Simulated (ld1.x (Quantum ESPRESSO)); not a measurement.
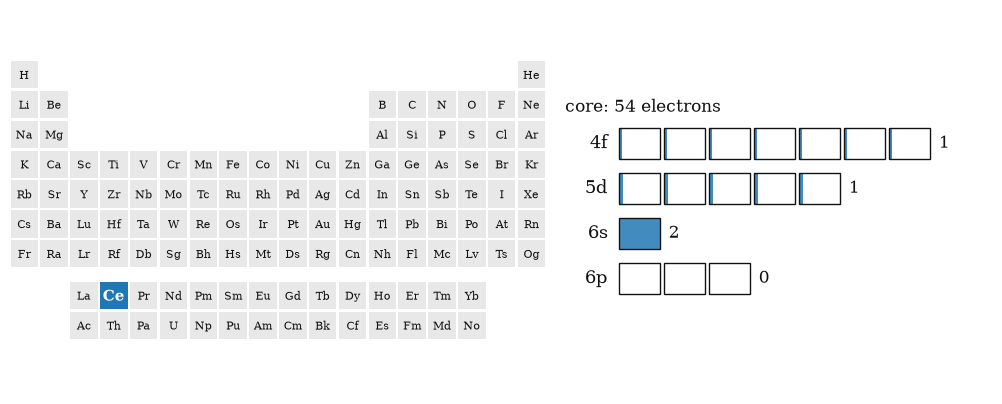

Left, the place of cerium in the periodic table; right, the valence shells of the reference configuration: a box for each of the 2l + 1 orbitals, shaded by the share of the shell that is filled, with the electron count at the right.

## Ce: pseudopotential generation (part 1 of 2)

Cerium (Ce, Z = 58), core [Xe], reference valence 4f1 5d1 6s2 6p0, valence charge 4. Computed at this level: TM potential, PBEsol, fully relativistic, made with ld1.x (Quantum ESPRESSO) 7.5.

## Input
```
 &input
   title='Ce', zed=58., rel=2, dft='PBESOL', iswitch=3,
   config='[Xe] 4f1 5d1 6s2 6p0', rel_dist='average',
   nld=7, rlderiv=3.80, eminld=-2.0, emaxld=5.0, deld=0.02
 /
 &inputp
   pseudotype=2, tm=.true., lloc=1,
   nlcc=.true., new_core_ps=.true.,
   file_pseudopw='Ce.UPF', file_wfcaegen='ae.wfc', file_wfcncgen='nc.wfc', file_beta='beta', file_chi='chi'
 /
4
6S  1  0   2.00   0.00  3.50  3.50  0.0
5D  3  2   1.00   0.00  3.00  3.00  0.0
4F  4  3   1.00   0.00  1.25  1.25  0.0
6P  2  1   0.00   0.00  3.35  3.35  0.0
 &test
   configts(1)='4f1 5d1 6s2 6p0'
 /
```

## Input of the test run
```
 &input
   title='Ce', zed=58., rel=2, dft='PBESOL', iswitch=2,
   config='[Xe] 4f1 5d1 6s2 6p0', rel_dist='average'
 /
 &test
   file_pseudo='Ce.UPF', nconf=8,
   configts(1)='4f1 5d1 6s2 6p0',
   configts(2)='4f1 5d1 6s1 6p0',
   configts(3)='4f1 5d1 6s0 6p0',
   configts(4)='4f1 5d0 6s0 6p0',
   configts(5)='4f0 5d2 6s1 6p0',
   configts(6)='4f1 5d1 6s1 6p1',
   configts(7)='4f1 5d2 6s1 6p0',
   configts(8)='4f1 5d1 6s0 6p2'
 /
```

Run as:
```bash
ld1.x < Ce.in > Ce.out
```

## Output
```
     Program LD1 v.7.5
     --------------------------- All-electron run ----------------------------

     Ce
     dirac relativistic calculation

     atomic number is 58.00
     dft =PBESOL   lsd =0 sic =0 latt =0  beta=0.20 tr2=1.0E-14
     Exchange-correlation= PBESOL
                           (   1   4  10   8   0   0   0)
     mesh =1255 r(mesh) = 100.94310 a.u. xmin = -7.00 dx = 0.01250
     1 Ry =  13.60569312 eV, c = 137.03599908

     n l j   nl                  e(Ry)          e(Ha)          e(eV)
     Spin orbit split results
     1 0 0.5 1S 1( 2.00)     -2955.9448     -1477.9724    -40217.6781
     2 0 0.5 2S 1( 2.00)      -473.1138      -236.5569     -6437.0416
     2 1 0.5 2P 1( 2.00)      -446.7250      -223.3625     -6078.0026
     2 1 1.5 2P 1( 4.00)      -413.9230      -206.9615     -5631.7094
     3 0 0.5 3S 1( 2.00)      -101.8628       -50.9314     -1385.9147
     3 1 0.5 3P 1( 2.00)       -90.6876       -45.3438     -1233.8673
     3 1 1.5 3P 1( 4.00)       -84.2427       -42.1214     -1146.1805
     4 0 0.5 4S 1( 2.00)       -20.5976       -10.2988      -280.2447
     4 1 0.5 4P 1( 2.00)       -16.4483        -8.2242      -223.7907
     4 1 1.5 4P 1( 4.00)       -15.0605        -7.5302      -204.9083
     3 2 1.5 3D 1( 4.00)       -64.6925       -32.3463      -880.1869
     3 2 2.5 3D 1( 6.00)       -63.3081       -31.6540      -861.3502
     5 0 0.5 5S 1( 2.00)        -2.9812        -1.4906       -40.5609
     5 1 0.5 5P 1( 2.00)        -1.8479        -0.9240       -25.1423
     5 1 1.5 5P 1( 4.00)        -1.6447        -0.8223       -22.3768
     4 2 1.5 4D 1( 4.00)        -8.2480        -4.1240      -112.2201
     4 2 2.5 4D 1( 6.00)        -8.0050        -4.0025      -108.9130
     4 3 2.5 4F 1( 0.43)        -0.4122        -0.2061        -5.6084
     4 3 3.5 4F 1( 0.57)        -0.3878        -0.1939        -5.2761
     5 2 1.5 5D 1( 0.40)        -0.2347        -0.1174        -3.1935
     5 2 2.5 5D 1( 0.60)        -0.2198        -0.1099        -2.9911
     6 0 0.5 6S 1( 2.00)        -0.2771        -0.1385        -3.7697
     6 1 0.5 6P 1( 0.00)        -0.1079        -0.0539        -1.4674
     6 1 1.5 6P 1( 0.00)        -0.0940        -0.0470        -1.2793
     Averaged results
     1 0     1S 1( 2.00)     -2955.9448     -1477.9724    -40217.6781
     2 0     2S 1( 2.00)      -473.1138      -236.5569     -6437.0416
     2 1     2P 1( 6.00)      -424.8570      -212.4285     -5780.4738
     3 0     3S 1( 2.00)      -101.8628       -50.9314     -1385.9147
     3 1     3P 1( 6.00)       -86.3910       -43.1955     -1175.4095
     4 0     4S 1( 2.00)       -20.5976       -10.2988      -280.2447
     4 1     4P 1( 6.00)       -15.5231        -7.7615      -211.2025
     3 2     3D 1(10.00)       -63.8619       -31.9309      -868.8849
     5 0     5S 1( 2.00)        -2.9812        -1.4906       -40.5609
     5 1     5P 1( 6.00)        -1.7124        -0.8562       -23.2986
     4 2     4D 1(10.00)        -8.1022        -4.0511      -110.2359
     4 3     4F 1( 1.00)        -0.3983        -0.1991        -5.4186
     5 2     5D 1( 1.00)        -0.2258        -0.1129        -3.0721
     6 0     6S 1( 2.00)        -0.2771        -0.1385        -3.7697
     6 1     6P 1( 0.00)        -0.0986        -0.0493        -1.3420

     final scf error:  5.7E-15 reached in  26 iterations

     Etot =  -17723.645728 Ry,   -8861.822864 Ha, -241142.484801 eV

     Ekin =   19015.124308 Ry,    9507.562154 Ha,  258713.946030 eV
     Encl =  -43178.806501 Ry,  -21589.403250 Ha, -587477.590667 eV
     Eh   =    6853.331527 Ry,    3426.665764 Ha,   93244.325633 eV
     Exc  =    -413.295063 Ry,    -206.647532 Ha,   -5623.165797 eV

     normalization and overlap integrals

     s(1S/1S) =  1.000000  <r> =   0.0246  <r2> =    0.0008  r(max) =   0.0158
     s(2S/2S) =  1.000000  <r> =   0.1048  <r2> =    0.0130  r(max) =   0.0887
     s(2P/2P) =  1.000000  <r> =   0.0880  <r2> =    0.0095  r(max) =   0.0682
     s(2P/2P) =  1.000000  <r> =   0.0942  <r2> =    0.0108  r(max) =   0.0735
     s(3S/3S) =  1.000000  <r> =   0.2784  <r2> =    0.0887  r(max) =   0.2534
     s(3P/3P) =  1.000000  <r> =   0.2682  <r2> =    0.0836  r(max) =   0.2410
     s(3P/3P) =  1.000000  <r> =   0.2804  <r2> =    0.0911  r(max) =   0.2534
     s(4S/4S) =  1.000000  <r> =   0.6374  <r2> =    0.4586  r(max) =   0.5928
     s(4P/4P) =  1.000000  <r> =   0.6562  <r2> =    0.4899  r(max) =   0.6002
     s(4P/4P) =  1.000000  <r> =   0.6836  <r2> =    0.5314  r(max) =   0.6310
     s(3D/3D) =  1.000000  <r> =   0.2514  <r2> =    0.0746  r(max) =   0.2023
     s(3D/3D) =  1.000000  <r> =   0.2552  <r2> =    0.0768  r(max) =   0.2074
     s(5S/5S) =  1.000000  <r> =   1.5173  <r2> =    2.5868  r(max) =   1.3697
     s(5P/5P) =  1.000000  <r> =   1.7035  <r2> =    3.2892  r(max) =   1.4949
     s(5P/5P) =  1.000000  <r> =   1.7866  <r2> =    3.6206  r(max) =   1.5715
     s(4D/4D) =  1.000000  <r> =   0.7390  <r2> =    0.6336  r(max) =   0.6470
     s(4D/4D) =  1.000000  <r> =   0.7488  <r2> =    0.6502  r(max) =   0.6551
     s(4F/4F) =  1.000000  <r> =   1.0980  <r2> =    1.6037  r(max) =   0.7061
     s(4F/4F) =  1.000000  <r> =   1.1106  <r2> =    1.6455  r(max) =   0.7150
     s(5D/5D) =  1.000000  <r> =   2.9102  <r2> =   10.2307  r(max) =   2.1480
     s(5D/5D) =  1.000000  <r> =   2.9815  <r2> =   10.7537  r(max) =   2.1751
     s(6S/6S) =  1.000000  <r> =   4.3252  <r2> =   21.1586  r(max) =   3.7231
     s(6P/6P) =  1.000000  <r> =   5.6511  <r2> =   36.6113  r(max) =   4.7212
     s(6P/6P) =  1.000000  <r> =   5.9440  <r2> =   40.5368  r(max) =   4.9632

     ------------------------ End of All-electron run ------------------------

     --------------------- Generating NC pseudopotential ---------------------

      Generating local pot.: lloc=1, j= 0.50, matching radius rcloc =   3.3500

      Generating local pot.: lloc=1, j= 1.50, matching radius rcloc =   3.3500

      Computing core charge for nlcc:

       r > 2.62 : true rho core
      Core charge pseudized with two Bessel functions
      Integrated core pseudo-charge :   9.72

     Fully relativistic calculation: |psi|^2

     Wfc 6S LC norm =  0.99997404 SC norm =  0.00002457 missing  0.00000139

     Wfc 5D LC norm =  0.99993860 SC norm =  0.00006138 missing  0.00000002

     Wfc 5D LC norm =  0.99994139 SC norm =  0.00005690 missing  0.00000171

     Wfc 4F LC norm =  0.99965778 SC norm =  0.00034222 missing  0.00000000

     Wfc 4F LC norm =  0.99966298 SC norm =  0.00033696 missing  0.00000006

      Wfc   6S  rcut= 3.542  Using Troullier-Martins method

      Wfc   5D  rcut= 2.973  Using Troullier-Martins method

      Wfc   5D  rcut= 2.973  Using Troullier-Martins method

      Wfc   4F  rcut= 1.239  Using Troullier-Martins method

      Wfc   4F  rcut= 1.239  Using Troullier-Martins method

     ------------------- End of pseudopotential generation -------------------

     --------------------------- All-electron run ----------------------------

     Ce
     dirac relativistic calculation

     atomic number is 58.00
     dft =PBESOL   lsd =0 sic =0 latt =0  beta=0.20 tr2=1.0E-14
     Exchange-correlation= PBESOL
                           (   1   4  10   8   0   0   0)
     mesh =1255 r(mesh) = 100.94310 a.u. xmin = -7.00 dx = 0.01250
     1 Ry =  13.60569312 eV, c = 137.03599908

     n l j   nl                  e(Ry)          e(Ha)          e(eV)
     Spin orbit split results
     1 0 0.5 1S 1( 2.00)     -2955.9448     -1477.9724    -40217.6781
     2 0 0.5 2S 1( 2.00)      -473.1138      -236.5569     -6437.0416
     2 1 0.5 2P 1( 2.00)      -446.7250      -223.3625     -6078.0026
     2 1 1.5 2P 1( 4.00)      -413.9230      -206.9615     -5631.7094
     3 0 0.5 3S 1( 2.00)      -101.8628       -50.9314     -1385.9147
     3 1 0.5 3P 1( 2.00)       -90.6876       -45.3438     -1233.8673
     3 1 1.5 3P 1( 4.00)       -84.2427       -42.1214     -1146.1805
     4 0 0.5 4S 1( 2.00)       -20.5976       -10.2988      -280.2447
     4 1 0.5 4P 1( 2.00)       -16.4483        -8.2242      -223.7907
     4 1 1.5 4P 1( 4.00)       -15.0605        -7.5302      -204.9083
     3 2 1.5 3D 1( 4.00)       -64.6925       -32.3463      -880.1869
     3 2 2.5 3D 1( 6.00)       -63.3081       -31.6540      -861.3502
     5 0 0.5 5S 1( 2.00)        -2.9812        -1.4906       -40.5609
     5 1 0.5 5P 1( 2.00)        -1.8479        -0.9240       -25.1423
     5 1 1.5 5P 1( 4.00)        -1.6447        -0.8223       -22.3768
     4 2 1.5 4D 1( 4.00)        -8.2480        -4.1240      -112.2201
     4 2 2.5 4D 1( 6.00)        -8.0050        -4.0025      -108.9130
     4 3 2.5 4F 1( 0.43)        -0.4122        -0.2061        -5.6084
     4 3 3.5 4F 1( 0.57)        -0.3878        -0.1939        -5.2761
     5 2 1.5 5D 1( 0.40)        -0.2347        -0.1174        -3.1935
     5 2 2.5 5D 1( 0.60)        -0.2198        -0.1099        -2.9911
     6 0 0.5 6S 1( 2.00)        -0.2771        -0.1385        -3.7697
     6 1 0.5 6P 1( 0.00)        -0.1079        -0.0539        -1.4674
     6 1 1.5 6P 1( 0.00)        -0.0940        -0.0470        -1.2793
     Averaged results
     1 0     1S 1( 2.00)     -2955.9448     -1477.9724    -40217.6781
     2 0     2S 1( 2.00)      -473.1138      -236.5569     -6437.0416
     2 1     2P 1( 6.00)      -424.8570      -212.4285     -5780.4738
     3 0     3S 1( 2.00)      -101.8628       -50.9314     -1385.9147
     3 1     3P 1( 6.00)       -86.3910       -43.1955     -1175.4095
     4 0     4S 1( 2.00)       -20.5976       -10.2988      -280.2447
     4 1     4P 1( 6.00)       -15.5231        -7.7615      -211.2025
     3 2     3D 1(10.00)       -63.8619       -31.9309      -868.8849
     5 0     5S 1( 2.00)        -2.9812        -1.4906       -40.5609
     5 1     5P 1( 6.00)        -1.7124        -0.8562       -23.2986
     4 2     4D 1(10.00)        -8.1022        -4.0511      -110.2359
     4 3     4F 1( 1.00)        -0.3983        -0.1991        -5.4186
     5 2     5D 1( 1.00)        -0.2258        -0.1129        -3.0721
     6 0     6S 1( 2.00)        -0.2771        -0.1385        -3.7697
     6 1     6P 1( 0.00)        -0.0986        -0.0493        -1.3420

     final scf error:  5.7E-15 reached in  26 iterations

     Etot =  -17723.645728 Ry,   -8861.822864 Ha, -241142.484801 eV

     Ekin =   19015.124308 Ry,    9507.562154 Ha,  258713.946030 eV
     Encl =  -43178.806501 Ry,  -21589.403250 Ha, -587477.590667 eV
     Eh   =    6853.331527 Ry,    3426.665764 Ha,   93244.325633 eV
     Exc  =    -413.295063 Ry,    -206.647532 Ha,   -5623.165797 eV

     normalization and overlap integrals

     s(1S/1S) =  1.000000  <r> =   0.0246  <r2> =    0.0008  r(max) =   0.0158
     s(2S/2S) =  1.000000  <r> =   0.1048  <r2> =    0.0130  r(max) =   0.0887
     s(2P/2P) =  1.000000  <r> =   0.0880  <r2> =    0.0095  r(max) =   0.0682
     s(2P/2P) =  1.000000  <r> =   0.0942  <r2> =    0.0108  r(max) =   0.0735
     s(3S/3S) =  1.000000  <r> =   0.2784  <r2> =    0.0887  r(max) =   0.2534
     s(3P/3P) =  1.000000  <r> =   0.2682  <r2> =    0.0836  r(max) =   0.2410
     s(3P/3P) =  1.000000  <r> =   0.2804  <r2> =    0.0911  r(max) =   0.2534
     s(4S/4S) =  1.000000  <r> =   0.6374  <r2> =    0.4586  r(max) =   0.5928
     s(4P/4P) =  1.000000  <r> =   0.6562  <r2> =    0.4899  r(max) =   0.6002
     s(4P/4P) =  1.000000  <r> =   0.6836  <r2> =    0.5314  r(max) =   0.6310
     s(3D/3D) =  1.000000  <r> =   0.2514  <r2> =    0.0746  r(max) =   0.2023
     s(3D/3D) =  1.000000  <r> =   0.2552  <r2> =    0.0768  r(max) =   0.2074
     s(5S/5S) =  1.000000  <r> =   1.5173  <r2> =    2.5868  r(max) =   1.3697
     s(5P/5P) =  1.000000  <r> =   1.7035  <r2> =    3.2892  r(max) =   1.4949
     s(5P/5P) =  1.000000  <r> =   1.7866  <r2> =    3.6206  r(max) =   1.5715
     s(4D/4D) =  1.000000  <r> =   0.7390  <r2> =    0.6336  r(max) =   0.6470
     s(4D/4D) =  1.000000  <r> =   0.7488  <r2> =    0.6502  r(max) =   0.6551
     s(4F/4F) =  1.000000  <r> =   1.0980  <r2> =    1.6037  r(max) =   0.7061
     s(4F/4F) =  1.000000  <r> =   1.1106  <r2> =    1.6455  r(max) =   0.7150
     s(5D/5D) =  1.000000  <r> =   2.9102  <r2> =   10.2307  r(max) =   2.1480
     s(5D/5D) =  1.000000  <r> =   2.9815  <r2> =   10.7537  r(max) =   2.1751
     s(6S/6S) =  1.000000  <r> =   4.3252  <r2> =   21.1586  r(max) =   3.7231
     s(6P/6P) =  1.000000  <r> =   5.6511  <r2> =   36.6113  r(max) =   4.7212
     s(6P/6P) =  1.000000  <r> =   5.9440  <r2> =   40.5368  r(max) =   4.9632

     ------------------------ End of All-electron run ------------------------

     Computing logarithmic derivative in   3.79364
     Computing logarithmic derivative in   3.79364
     Computing the partial wave expansion
     R is outside the sphere for l=    0 j= 0.50
       no projector for channel:   1
       no projector for channel:   1
     R is outside the sphere for l=    2 j= 1.50
     R is outside the sphere for l=    2 j= 2.50
     R is outside the sphere for l=    3 j= 2.50
     R is outside the sphere for l=    3 j= 3.50

     ---------------------- Testing the pseudopotential ----------------------

     Ce
     dirac relativistic calculation

     atomic number is 58.00   valence charge is  4.00
     dft =PBESOL   lsd =0 sic =0 latt =0  beta=0.20 tr2=1.0E-14
     mesh =1255 r(mesh) = 100.94310 xmin = -7.00 dx = 0.01250

     n l  j  nl             e AE (Ry)       e PS (Ry)    De AE-PS (Ry)
     4 3 2.5 4F   1( 0.43)       -0.41221       -0.41210       -0.00011
     4 3 3.5 4F   1( 0.57)       -0.38779       -0.38780        0.00001
     3 2 1.5 5D   1( 0.40)       -0.23472       -0.23472       -0.00000
     3 2 2.5 5D   1( 0.60)       -0.21984       -0.21984        0.00000
     1 0 0.5 6S   1( 2.00)       -0.27707       -0.27707        0.00000
     2 1 0.5 6P   1( 0.00)       -0.10785       -0.09739       -0.01046  !
     2 1 1.5 6P   1( 0.00)       -0.09403       -0.09739        0.00337

     eps = 8.1E-15  iter =  7

     Etot =  -17723.645728 Ry,   -8861.822864 Ha, -241142.484801 eV
     Etotps =   -15.107252 Ry,      -7.553626 Ha,    -205.544637 eV

     Ekin =      23.150965 Ry,      11.575482 Ha,     314.984922 eV
     Encl =     -10.666310 Ry,      -5.333155 Ha,    -145.122541 eV
     Ehrt =       4.739262 Ry,       2.369631 Ha,      64.480944 eV
     Ecxc =     -12.316581 Ry,      -6.158290 Ha,    -167.575620 eV
     (Ecc =      -9.417833 Ry,      -4.708917 Ha,    -128.136151 eV)
     Epseu=     -20.014588 Ry,     -10.007294 Ha,    -272.312341 eV

     ---------------------- End of pseudopotential test ----------------------
```

## Output of the test run (extracts)
```
     ---------------------- Testing the pseudopotential ----------------------

     Ce
     dirac relativistic calculation

     atomic number is 58.00   valence charge is  4.00
     dft =PBESOL   lsd =0 sic =0 latt =0  beta=0.20 tr2=1.0E-14
     mesh =1255 r(mesh) = 100.94310 xmin = -7.00 dx = 0.01250

     n l  j  nl             e AE (Ry)       e PS (Ry)    De AE-PS (Ry)
     4 3 2.5 4F   1( 0.43)       -0.41221       -0.41210       -0.00011
     4 3 3.5 4F   1( 0.57)       -0.38779       -0.38780        0.00001
     3 2 1.5 5D   1( 0.40)       -0.23472       -0.23472       -0.00000
     3 2 2.5 5D   1( 0.60)       -0.21984       -0.21984        0.00000
     1 0 0.5 6S   1( 2.00)       -0.27707       -0.27707        0.00000
     2 1 0.5 6P   1( 0.00)       -0.10785       -0.09739       -0.01046  !
     2 1 1.5 6P   1( 0.00)       -0.09403       -0.09739        0.00337

     eps = 6.9E-15  iter =  7

     Etot =  -17723.645728 Ry,   -8861.822864 Ha, -241142.484800 eV
     Etotps =   -15.107252 Ry,      -7.553626 Ha,    -205.544638 eV

     Ekin =      23.150965 Ry,      11.575482 Ha,     314.984921 eV
     Encl =     -10.666310 Ry,      -5.333155 Ha,    -145.122541 eV
     Ehrt =       4.739262 Ry,       2.369631 Ha,      64.480944 eV
     Ecxc =     -12.316581 Ry,      -6.158290 Ha,    -167.575621 eV
     (Ecc =      -9.417833 Ry,      -4.708917 Ha,    -128.136151 eV)
     Epseu=     -20.014588 Ry,     -10.007294 Ha,    -272.312341 eV

     ---------------------- End of pseudopotential test ----------------------

     ---------------------- Testing the pseudopotential ----------------------

     Ce
     dirac relativistic calculation

     atomic number is 58.00   valence charge is  4.00
     dft =PBESOL   lsd =0 sic =0 latt =0  beta=0.20 tr2=1.0E-14
     mesh =1255 r(mesh) = 100.94310 xmin = -7.00 dx = 0.01250

     n l  j  nl             e AE (Ry)       e PS (Ry)    De AE-PS (Ry)
     4 3 2.5 4F   1( 0.43)       -0.84724       -0.84571       -0.00154
     4 3 3.5 4F   1( 0.57)       -0.82273       -0.82136       -0.00137
     3 2 1.5 5D   1( 0.40)       -0.64086       -0.64261        0.00174
     3 2 2.5 5D   1( 0.60)       -0.62387       -0.62561        0.00174
     1 0 0.5 6S   1( 1.00)       -0.62584       -0.62754        0.00170
     2 1 0.5 6P   1( 0.00)       -0.41525       -0.40026       -0.01499  !
     2 1 1.5 6P   1( 0.00)       -0.39320       -0.40026        0.00706  !

     eps = 5.8E-15  iter =  7

     Etot =  -17723.197177 Ry,   -8861.598589 Ha, -241136.381949 eV
     Etotps =   -14.658067 Ry,      -7.329033 Ha,    -199.433159 eV
     dEtot_ae =       0.448551 Ry
     dEtot_ps =       0.449185 Ry,   Delta E=      -0.000634 Ry

     Ekin =      23.230070 Ry,      11.615035 Ha,     316.061206 eV
     Encl =      -9.037585 Ry,      -4.518792 Ha,    -122.962606 eV
     Ehrt =       3.290499 Ry,       1.645250 Ha,      44.769521 eV
     Ecxc =     -12.032519 Ry,      -6.016259 Ha,    -163.710756 eV
     (Ecc =      -9.417833 Ry,      -4.708917 Ha,    -128.136151 eV)
     Epseu=     -20.108533 Ry,     -10.054266 Ha,    -273.590524 eV

     ---------------------- End of pseudopotential test ----------------------

     ---------------------- Testing the pseudopotential ----------------------

     Ce
     dirac relativistic calculation

     atomic number is 58.00   valence charge is  4.00
     dft =PBESOL   lsd =0 sic =0 latt =0  beta=0.20 tr2=1.0E-14
     mesh =1255 r(mesh) = 100.94310 xmin = -7.00 dx = 0.01250

     n l  j  nl             e AE (Ry)       e PS (Ry)    De AE-PS (Ry)
     4 3 2.5 4F   1( 0.43)       -1.35242       -1.35560        0.00318
     4 3 3.5 4F   1( 0.57)       -1.32774       -1.33112        0.00338
     3 2 1.5 5D   1( 0.40)       -1.10015       -1.10839        0.00824  !
     3 2 2.5 5D   1( 0.60)       -1.08066       -1.08884        0.00817  !
     1 0 0.5 6S   1( 0.00)       -1.00102       -1.00866        0.00764  !
     2 1 0.5 6P   1( 0.00)       -0.74979       -0.74435       -0.00545  !
     2 1 1.5 6P   1( 0.00)       -0.71937       -0.74435        0.02498  !

     eps = 3.5E-15  iter =  7

     Etot =  -17722.386036 Ry,   -8861.193018 Ha, -241125.345807 eV
     Etotps =   -13.842653 Ry,      -6.921327 Ha,    -188.338890 eV
     dEtot_ae =       1.259693 Ry
     dEtot_ps =       1.264599 Ry,   Delta E=      -0.004906 Ry

     Ekin =      23.266076 Ry,      11.633038 Ha,     316.551089 eV
     Encl =      -7.314817 Ry,      -3.657408 Ha,     -99.523152 eV
     Ehrt =       2.061819 Ry,       1.030910 Ha,      28.052481 eV
     Ecxc =     -11.726230 Ry,      -5.863115 Ha,    -159.543487 eV
     (Ecc =      -9.417833 Ry,      -4.708917 Ha,    -128.136151 eV)
     Epseu=     -20.129502 Ry,     -10.064751 Ha,    -273.875822 eV

     ---------------------- End of pseudopotential test ----------------------
```

(Continued in part 2.) Outcome of the run: generated, with a ghost state.

Time and hardware: the run behind this needed 3.9 s of wall time on one thread (processor not recorded).
